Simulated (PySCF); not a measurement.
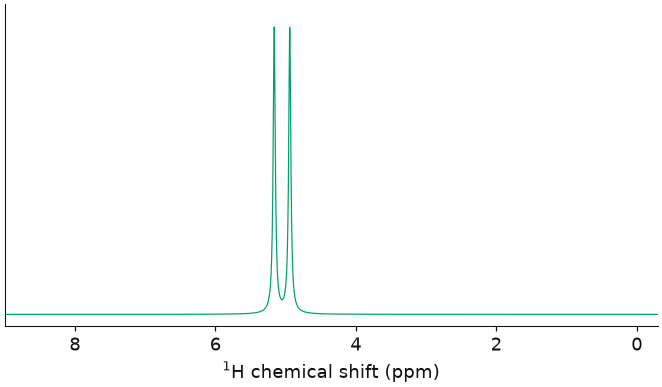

GIAO shifts, PBE0/pcSseg-1 (IEF-PCM acetone), PySCF 2.14.0, at a PBE0-D3(BJ)/def2-SVP geometry (no frequency check), against TMS for ¹H computed at the same level. fully decoupled, line heights follow the number of nuclei, widths are arbitrary (no quadrupolar broadening); values of one conformer, averaged over methyl-type rotors and exact or near symmetry.

Question: Which molecule was computed?
A. CH₇NSi, SMILES CN[SiH3]
B. GeSiH₆O, SMILES [SiH3][O][GeH3], singlet

Answer: B. Its ¹H signals: 5.16 (3 H), 4.94 (3 H) ppm.

Known limits of this run: relativity, spin-orbit coupling included, is left out, which matters for Ge nuclei and their neighbours.

Of two timed runs behind this (PBE0/pcSseg-1 NMR shielding; inputs of 9 to 10 atoms), the shorter took 6.1 s of wall time and the longer 7.5 s, on one thread of Arm Neoverse V1. The hosts were shared, so the times are rough.
